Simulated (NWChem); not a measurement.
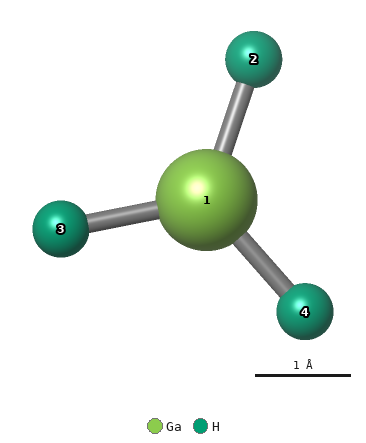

The input geometry (ball-and-stick view, seen on its broad side; atoms are numbered from 1 in the order of the input). Sticks mark near contacts. Bond lengths as drawn: Ga–H 1.57 Å.

Run report: GaH$_{3}$, excited-state calculation

The run: excited-state calculation of GaH$_{3}$, SMILES [H][Ga]([H])[H]. Method and program: TDDFT (mPW1K)/CRENBL, RKS, core potentials CRENBL (NWChem 7.3.0).

The geometry comes from this level: GFN2-xTB.

## Log
```
Northwest Computational Chemistry Package (NWChem) 7.3.0
             --------------------------------------------------------

           Job information
           ---------------

    nwchem branch   = 7.3.0
    use scalapack   = T
    input           = gah3.nw
    prefix          = gah3.
    data base       = ./gah3.db
    status          = startup
    nproc           =        1

           Memory information
           ------------------

    heap     =     28835834 doubles =      220.0 Mbytes
    stack    =    115343359 doubles =      880.0 Mbytes
    global   =    144179200 doubles =     1100.0 Mbytes (distinct from heap & stack)
    total    =    288358393 doubles =     2200.0 Mbytes
    verify   = yes
    hardfail = no

           Directory information
           ---------------------

  0 permanent = .
  0 scratch   = .

                                NWChem Input Module
                                -------------------

                             Geometry "geometry" -> ""
                             -------------------------

 Output coordinates in a.u. (scale by  1.000000000 to convert to a.u.)

  No.       Tag          Charge          X              Y              Z
 ---- ---------------- ---------- -------------- -------------- --------------
    1 Ga                  31.0000    -0.00030236     0.00011338     0.00241885
    2 H                    1.0000     2.95948119    -0.05506662     0.02526564
    3 H                    1.0000    -1.43207225     2.59083341    -0.03518670
    4 H                    1.0000    -1.52710658    -2.53588018     0.00750221

      Atomic Mass
      -----------

      Ga                68.925700
      H                  1.007825

 Effective nuclear repulsion energy (a.u.)      32.0012014054

            Nuclear Dipole moment (a.u.)
            ----------------------------
        X                 Y               Z
 ---------------- ---------------- ----------------
    -0.0090708000     0.0034013900     0.0725655000

            XYZ format geometry
            -------------------
     4
 geometry
 Ga                   -0.00016000     0.00006000     0.00128000
 H                     1.56609011    -0.02914000     0.01337000
 H                    -0.75782005     1.37101010    -0.01862000
 H                    -0.80811006    -1.34193010     0.00397000

 ==============================================================================
                                internuclear distances
 ------------------------------------------------------------------------------
       center one      |      center two      | atomic units |       a.u.
 ------------------------------------------------------------------------------
    2 H                |   1 Ga               |     2.96039  |     2.96039
    3 H                |   1 Ga               |     2.96027  |     2.96027
    4 H                |   1 Ga               |     2.96014  |     2.96014
 ------------------------------------------------------------------------------
                         number of included internuclear distances:          3
 ==============================================================================

 ==============================================================================
                                 internuclear angles
 ------------------------------------------------------------------------------
        center 1       |       center 2       |       center 3       |  degrees
 ------------------------------------------------------------------------------
    2 H                |   1 Ga               |   3 H                |   120.00
    2 H                |   1 Ga               |   4 H                |   119.98
    3 H                |   1 Ga               |   4 H                |   120.02
 ------------------------------------------------------------------------------
                            number of included internuclear angles:          3
 ==============================================================================

 Summary of "ao basis" -> "" (spherical)
 ------------------------------------------------------------------------------
       Tag                 Description            Shells   Functions and Types
 ---------------- ------------------------------  ------  ---------------------
 *                           CRENBL                   on all atoms

                 ECP       "ecp basis" -> "" (cartesian)
                -----
  [basis functions not shown]

                                 NWChem DFT Module
                                 -----------------

                      Basis "ao basis" -> "ao basis" (spherical)
                      -----
  [basis functions not shown]

 Summary of "ao basis" -> "ao basis" (spherical)
 ------------------------------------------------------------------------------
       Tag                 Description            Shells   Functions and Types
 ---------------- ------------------------------  ------  ---------------------
 Ga                          CRENBL                 10       32   3s3p4d
 H                           CRENBL                  4        4   4s

  Caching 1-el integrals
   Time after variat. SCF:      0.1

     ---------------------------------------------
      Total Density - Mulliken Population Analysis
     ---------------------------------------------

    Atom       Charge   Shell Charges
 -----------   ------   -------------------------------------------------------
    1 Ga  13    12.33  -0.14  0.85  0.53 -0.01  0.83  0.29  0.17  1.92  4.72  3.16
    2 H    1     1.22   0.01  0.10  0.58  0.53
    3 H    1     1.22   0.01  0.10  0.58  0.53
    4 H    1     1.22   0.01  0.10  0.58  0.53
   Time prior to 1st pass:      0.1

           Memory utilization after 1st SCF pass:
           Heap Space remaining (MW):        0.00                  12
          Stack Space remaining (MW):      115.34           115342980

   convergence    iter        energy       DeltaE   RMS-Dens  Diis-err    time
 ---------------- ----- ----------------- --------- --------- ---------  ------
 d= 0,ls=0.0,diis     1    -81.0471402341 -9.48D+01  6.94D-03  3.47D-01     0.4
 d= 0,ls=0.0,diis     2    -81.0571688876 -1.00D-02  1.94D-03  2.10D-01     0.6
 d= 0,ls=0.0,diis     3    -81.0644624053 -7.29D-03  3.57D-04  6.36D-04     0.8
 d= 0,ls=0.0,diis     4    -81.0645055622 -4.32D-05  7.25D-05  1.31D-05     0.9
 d= 0,ls=0.0,diis     5    -81.0645070660 -1.50D-06  1.24D-05  1.96D-07     1.1
 d= 0,ls=0.0,diis     6    -81.0645070968 -3.08D-08  1.04D-06  2.36D-10     1.2

         Total DFT energy =      -81.064507096760
      One electron energy =     -172.373508460346
           Coulomb energy =       88.361950190881
    Exchange-Corr. energy =      -10.812543069662
 Nuclear repulsion energy =       13.759594242367

 Numeric. integr. density =       15.999843428439

     Total iterative time =      1.1s

     ---------------------------------------------
      Total Density - Mulliken Population Analysis
     ---------------------------------------------

    Atom       Charge   Shell Charges
 -----------   ------   -------------------------------------------------------
    1 Ga  13    12.41  -0.15  0.90  0.42 -0.01  1.07  0.21  0.18  1.97  4.77  3.05
    2 H    1     1.20   0.01  0.10  0.59  0.50
    3 H    1     1.20   0.01  0.10  0.59  0.50
    4 H    1     1.20   0.01  0.10  0.59  0.50

     -------------------------------------------
      Total Density - Lowdin Population Analysis
     -------------------------------------------

    Atom       Charge   Shell Charges
 -----------   ------   -------------------------------------------------------
    1 Ga  13    12.47   0.00  0.53  0.47  0.00  0.97  0.52  0.22  2.05  4.65  3.05
    2 H    1     1.18   0.01  0.14  0.53  0.49
    3 H    1     1.18   0.01  0.14  0.53  0.49
    4 H    1     1.18   0.01  0.14  0.53  0.49
                                NWChem TDDFT Module
                                -------------------

            General Information
            -------------------
           No. of orbitals :      88
            Alpha orbitals :      44
             Beta orbitals :      44
        Alpha frozen cores :       0
         Beta frozen cores :       0
     Alpha frozen virtuals :       0
      Beta frozen virtuals :       0
         Spin multiplicity :       1
    Number of AO functions :      44
        Use of symmetry is : off
      Symmetry adaption is : off
         Schwarz screening :  0.10D-07

              XC Information
              --------------
                 MPW1K Method XC Functional
              Hartree-Fock (Exact) Exchange   0.43
                 mPW91  Exchange Functional   0.57
         Perdew 1991 Correlation Functional   1.00 non-local
     Perdew 1991 LDA Correlation Functional   1.00 local

             TDDFT Information
             -----------------
          Calculation type : TDDFT
         Wavefunction type : Restricted singlets
          No. of electrons :      16
           Alpha electrons :       8
            Beta electrons :       8
              No. of roots :       3
          Max subspacesize :    4600
            Max iterations :     100
               Target root :       1
           Target symmetry : none
      Symmetry restriction : off
                 Algorithm : Optimal
        Davidson threshold :  0.10D-03

            Memory Information
            ------------------
          Available GA space size is         144177264 doubles
          Available MA space size is         110618788 doubles
          Length of a trial vector is          288
          Algorithm : Incore multiple tensor contraction
          Estimated peak GA usage is           5355136 doubles
          Estimated peak MA usage is              6600 doubles

    3 smallest eigenvalue differences (eV)
--------------------------------------------------------
  No. Spin  Occ  Vir  Irrep   E(Occ)    E(Vir)   E(Diff)
--------------------------------------------------------
    1    1    8    9 a        -0.348    -0.043     8.289
    2    1    7    9 a        -0.348    -0.043     8.290
    3    1    8   10 a        -0.348     0.077    11.556
--------------------------------------------------------

  Entering Davidson iterations

  Iter   NTrls   NConv    DeltaV     DeltaE      Time
  ----  ------  ------  ---------  ---------  ---------
    1      3       0     0.13E+00   0.10+100        0.9
    2      9       0     0.60E-01   0.19E-01        1.6
    3     15       0     0.20E-01   0.26E-02        1.5
    4     21       2     0.35E-02   0.70E-04        1.4
    5     23       2     0.15E-02   0.29E-05        0.9
    6     25       2     0.31E-03   0.96E-06        0.7
    7     27       2     0.22E-03   0.28E-07        0.8
    8     28       2     0.20E-03   0.41E-07        0.7
    9     30       2     0.42E-03   0.11E-06        0.7
   10     32       2     0.23E-03   0.61E-07        0.7
   11     34       2     0.18E-03   0.21E-07        0.7
   12     35       2     0.27E-03   0.26E-07        0.6
   13     37       2     0.35E-03   0.24E-06        0.7
   14     39       2     0.16E-03   0.61E-07        0.7
   15     41       3     0.89E-04   0.63E-08        0.7
  ----  ------  ------  ---------  ---------  ---------
  Convergence criterion met

  Ground state a         -81.064507096760 a.u.

  ----------------------------------------------------------------------------
  Root   1 singlet a              0.204533983 a.u.                5.5657 eV
  ----------------------------------------------------------------------------
     Transition Moments    X -0.00130   Y -0.00020   Z  0.00006
     Transition Moments   XX -0.03946  XY  0.01552  XZ  2.05382
     Transition Moments   YY  0.00930  YZ  0.31681  ZZ  0.03016
     Dipole Oscillator Strength                    0.0000002361
     Electric Quadrupole                           0.0000001968
     Magnetic Dipole                               0.0000027736
     Total Oscillator Strength                     0.0000032065

          sigma_e =   1.9469 Angstrom
          sigma_h =   1.6238 Angstrom
         |d_h->e| =   0.5500 Angstrom
            d_exc =   2.5942 Angstrom
            d_CD1 =   0.8730 Angstrom
            d_CD2 =  -1.2353 Angstrom
            d_CD3 =   3.1442 Angstrom
     Pearson C.C. =  -0.0000

     Occ.    8  a   ---  Virt.    9  a   -0.99779 X
     Occ.    8  a   ---  Virt.   16  a   -0.06583 X
  ----------------------------------------------------------------------------
  Root   2 singlet a              0.204583762 a.u.                5.5670 eV
  ----------------------------------------------------------------------------
     Transition Moments    X  0.00020   Y -0.00131   Z  0.00006
     Transition Moments   XX  0.00631  XY -0.01651  XZ -0.31645
     Transition Moments   YY  0.03403  YZ  2.05382  ZZ -0.04035
     Dipole Oscillator Strength                    0.0000002389
     Electric Quadrupole                           0.0000001970
     Magnetic Dipole                               0.0000027746
     Total Oscillator Strength                     0.0000032105

          sigma_e =   1.9468 Angstrom
          sigma_h =   1.6239 Angstrom
         |d_h->e| =   0.5496 Angstrom
            d_exc =   2.5941 Angstrom
            d_CD1 =   0.8725 Angstrom
            d_CD2 =  -1.2358 Angstrom
            d_CD3 =   3.1437 Angstrom
     Pearson C.C. =  -0.0000

     Occ.    7  a   ---  Virt.    9  a   -0.99779 X
     Occ.    7  a   ---  Virt.   16  a   -0.06584 X
  ----------------------------------------------------------------------------
  Root   3 singlet a              0.347576126 a.u.                9.4580 eV
  ----------------------------------------------------------------------------
     Transition Moments    X  0.56681   Y  0.12823   Z  0.00380
     Transition Moments   XX  3.28390  XY -0.93866  XZ  0.03890
     Transition Moments   YY -3.28347  YZ  0.02034  ZZ  0.00234
     Dipole Oscillator Strength                    0.0782578801
     Electric Quadrupole                           0.0000026085
     Magnetic Dipole                               0.0000000012
     Total Oscillator Strength                     0.0782604898

          sigma_e =   2.2831 Angstrom
          sigma_h =   1.6666 Angstrom
         |d_h->e| =   0.5223 Angstrom
            d_exc =   2.9076 Angstrom
            d_CD1 =   1.1388 Angstrom
            d_CD2 =  -1.4525 Angstrom
            d_CD3 =   3.4299 Angstrom
     Pearson C.C. =  -0.0251

     Occ.    7  a   ---  Virt.   10  a    0.07222 X
     Occ.    7  a   ---  Virt.   11  a    0.20624 X
     Occ.    7  a   ---  Virt.   12  a    0.30980 X
     Occ.    8  a   ---  Virt.   10  a    0.84064 X
     Occ.    8  a   ---  Virt.   11  a   -0.30997 X
     Occ.    8  a   ---  Virt.   12  a    0.22426 X
     Occ.    8  a   ---  Virt.   13  a   -0.05400 X

              Target root =      1
          Target symmetry = none
      Ground state energy =    -81.064507096760
        Excitation energy =      0.204533983324

  stored tddft:energy   -80.859973113435970

 Task  times  cpu:       14.7s     wall:       14.7s
 Total times  cpu:       14.7s     wall:       14.7s
```

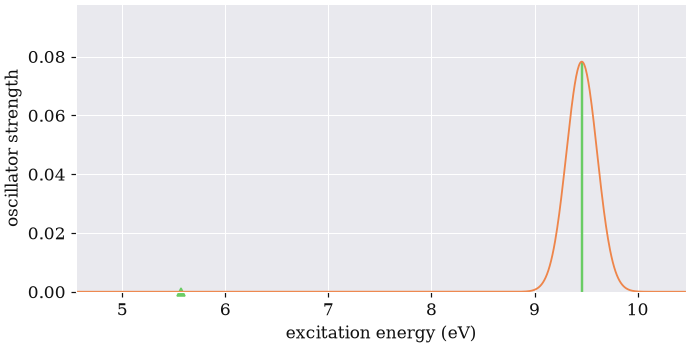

Computed excitations as sticks (degenerate states added up, dark ones marked on the axis), with a Gaussian envelope of 0.35 eV full width at half maximum, scaled to the tallest. Of the 3 states the lowest lies at 5.57 eV (f = 0.000); the strongest line is at 9.46 eV, or 131 nm (f = 0.078).

This output came from the following input.

## Input
```
start gah3
memory stack 880 mb heap 220 mb global 1100 mb
geometry units atomic noautosym nocenter noautoz
   Ga    -0.00030236     0.00011338     0.00241885
   H      2.95948119    -0.05506662     0.02526564
   H     -1.43207225     2.59083341    -0.03518670
   H     -1.52710658    -2.53588018     0.00750221
end
basis spherical bse
   * library CRENBL
end
ecp bse
   Ga library CRENBL
end
dft
   xc mpw1k
   grid coarse
   convergence energy 0.0001
   iterations 100
   mulliken
   print low
end
tddft
   rpa
   nroots 3
   notriplet
end
task tddft
```

Run as:
```bash
nwchem gah3.nw > gah3.out
```

## Key numbers

| quantity | value |
| --- | --- |
| outcome | converged |
| total energy | −81.064507 hartree |
| lowest excitation | 5.57 eV |
| hardware | 1 thread of Intel Xeon @ 2.50GHz (Skylake/Cascade Lake), 144 GiB of memory available, shared host |
| wall time | 16 s |
| peak memory | 0.11 GiB |

## Remarks

Settings noted for this run: scf_conv set to 0.0001.
